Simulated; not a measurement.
**FH3Si···OH (doublet): density, localisation and related maps**

Input

```
crystal:
  periodic: [false, false, false]
  atoms:
    - { symbol: Si, position_ang: [-0.063925, -0.11044, 0.032625] }
    - { symbol: F, position_ang: [-0.43205, -0.738718, 1.4675] }
    - { symbol: H, position_ang: [1.409142, 0.004244, -0.092685] }
    - { symbol: H, position_ang: [-0.699655, 1.223352, -0.099986] }
    - { symbol: H, position_ang: [-0.589859, -1.026539, -1.013516] }
    - { symbol: O, position_ang: [0.219908, 0.320395, 3.566967] }
    - { symbol: H, position_ang: [-0.356561, -0.473394, 3.597595] }
magnetization:
  spin_polarized: true
  initial_magnetization: 1
basis:
  gaussian: { orbitals: "6-31G*" }
hamiltonian:
  xc: b3lyp
relax:
  f_tol: 0.03
  max_steps: 50
output:
  orbitals: {}
```

Command:

```sh
dft run input.yaml --threads 1 --pin off --max-ram 2048MiB --backend cpu --events-out ev --progress --plain --runs-dir out
```

The fields are those of the run's last geometry, not of the input's.

All numbers below come from UKS B3LYP/6-31G* in the program.

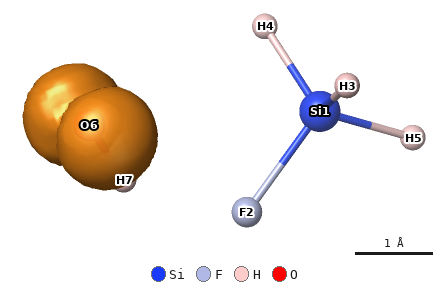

Figure 1. Isosurfaces of the spin density at +0.08 (orange) and −0.08 e/Å³ (purple), seen at a tilt.

**Which atoms carry the spin?**

The unpaired spin (1 electron) lies mostly on O6 (about 1.0), in electrons by Hirshfeld's partition.

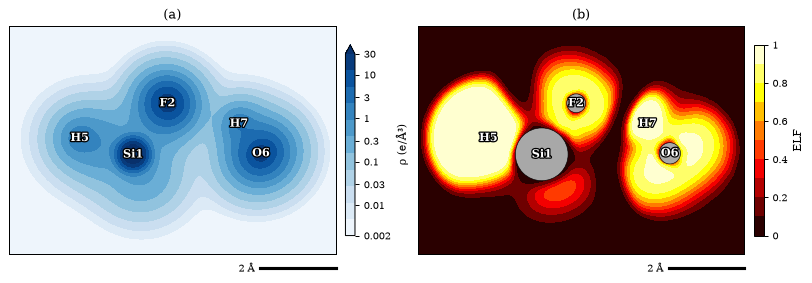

Figure 2. (a) electron density; (b) electron localisation function on the plane of atoms F2, Si1 and H5. Grey discs cover the atomic cores in the ELF map.

**What do the fields say about this system?**

Atoms in the plane: Si, F, H and O. F2···H7 (1.96 Å): the density falls to about 0.16 e/Å³ on the way; the ELF dips to about 0.05 between them: by its geometry a hydrogen bond between the two molecules, with no shared pair. Si–F (1.63 Å): ρ is about 1 e/Å³ halfway; the ELF peaks at about 0.85 in the valence shell of F, 0.6 Å from its nucleus, and is about 0.55 at the midpoint. O–H (0.98 Å): ρ is about 3.6 e/Å³ halfway; the ELF climbs to about 1 towards the hydrogen, as it does in any bond to H (an ordinary covalent bond to hydrogen). Si–H (1.48 Å): ρ at the midpoint is about 0.81 e/Å³; the ELF climbs to about 1 towards the hydrogen. The ELF also peaks beside O6 and F2, away from the bonds: non-bonding electrons, paired or unpaired.

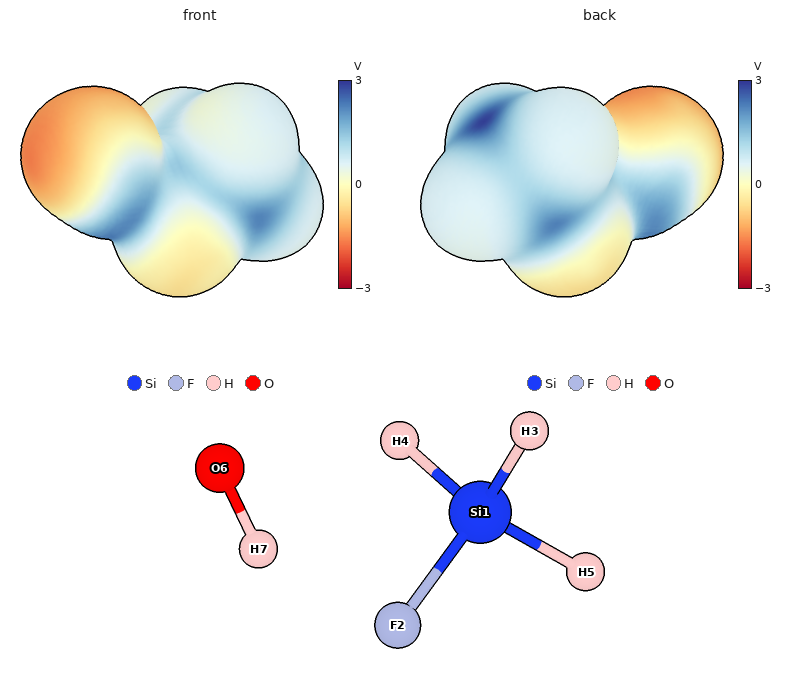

Figure 3. The molecular electrostatic potential painted on the density surface at 0.004 e/bohr³, seen from the front and from behind; red is negative and blue positive. The bare structure is drawn below in the same view.

**Describe the electrostatic potential map.**

The most negative region (about −1.6 V) lies over O6, the most positive (about +2.6 V) over Si1. O6 is a likely acceptor of a hydrogen bond.

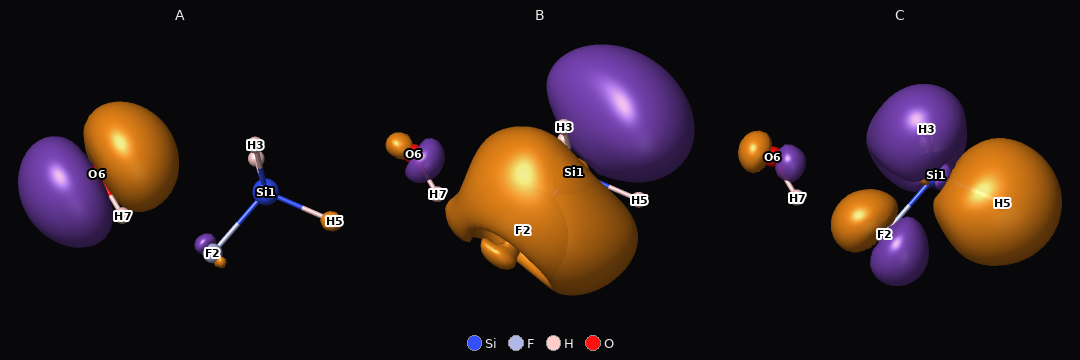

Figure 4. Three frontier orbitals at ±0.08 Å⁻³ᐟ² (orange and purple are the two phases), in no order.

**Which picture is the HOMO−1, the HOMO and the LUMO? All are α orbitals.**

C is the HOMO−1 (α) (−9.66 eV). It lies mainly on Si1 (about 35 %), H5 (about 30 %), F2 (about 15 %), H3 (about 10 %) and H4 (about 10 %). A is the HOMO (α) (−8.86 eV). By Hirshfeld shares it lies mainly on O6 (about 90 %); largely a lone pair of O6. B is the LUMO (α) (−0.24 eV). By Hirshfeld shares it lies mainly on Si1 (about 65 %), F2 (about 15 %), H5 (about 5 %), H3 (about 5 %) and H4 (about 5 %).

**What is the gap between the highest occupied and lowest empty α orbitals?**

8.62 eV between the orbital energies.

The B3LYP/6-31G* relaxation behind this (7 atoms in its input) needed 73 s of wall time on one thread of Arm Neoverse V2, with a peak memory of 0.14 GiB. The host was shared with other jobs. The program was a development build.
